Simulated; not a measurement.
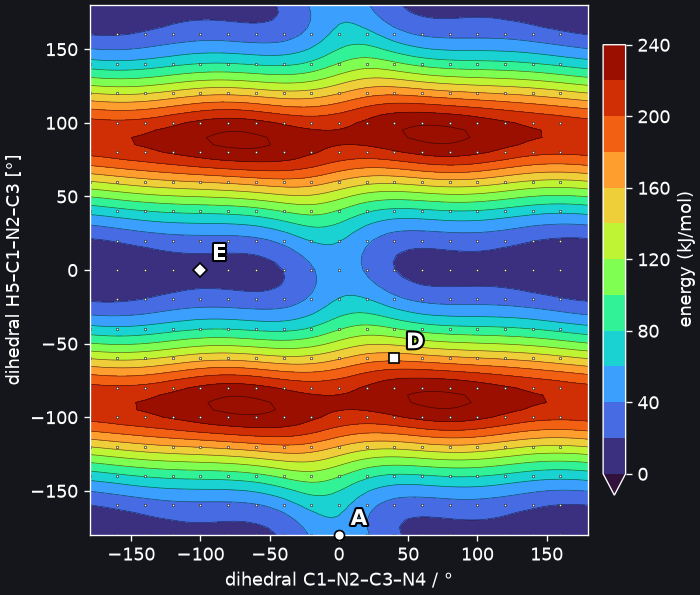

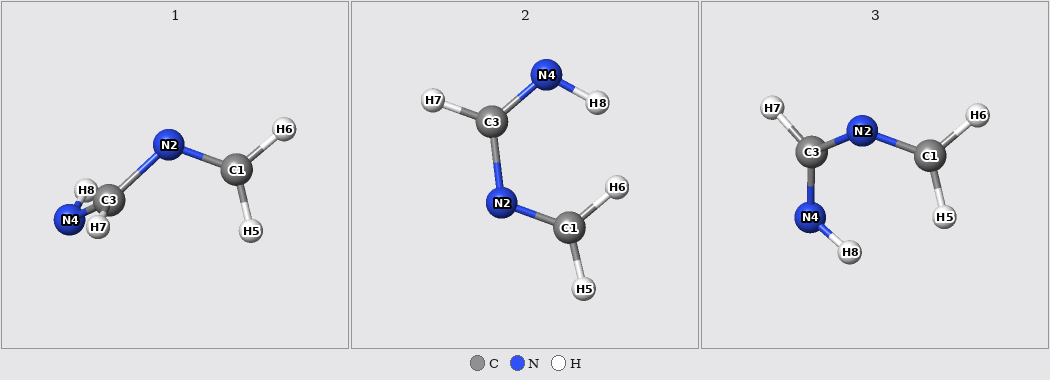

C₂H₄N₂, SMILES C=NC=N. The first coordinate is: dihedral C1–N2–C3–N4; the second: dihedral H5–C1–N2–C3. Nothing is relaxed (all other coordinates rigid). Grid: 18 × 18 points; 164 points were computed and 160 follow by symmetry. Points are written as (first, second). All energies are given in kJ/mol relative to the lowest grid point. The dihedral twists a double bond; near 90° a spin-restricted reference is unreliable. Theory: RHF/def2-TZVP.

The picture shows filled contours, dots at the grid points, lettered points. Between grid points the surface is interpolated. The numbered pictures are the structures at these points, in random order.

Question: Which structure belongs to which point?

Answer: A is structure 2: (0°, −180°), 56 kJ/mol; D is structure 3: (40°, −60°), 174 kJ/mol; E is structure 1: (−100°, 0°), 14 kJ/mol.

Cost: the run behind this (8 atoms in its input) took 12 min of wall time on one thread of Arm Neoverse N1. The command was `dft run input.yaml --threads 1 --pin off --max-ram 2560MiB --backend cpu --events-out ev --progress --plain --runs-dir out`. The host was shared, and the program was a development build.
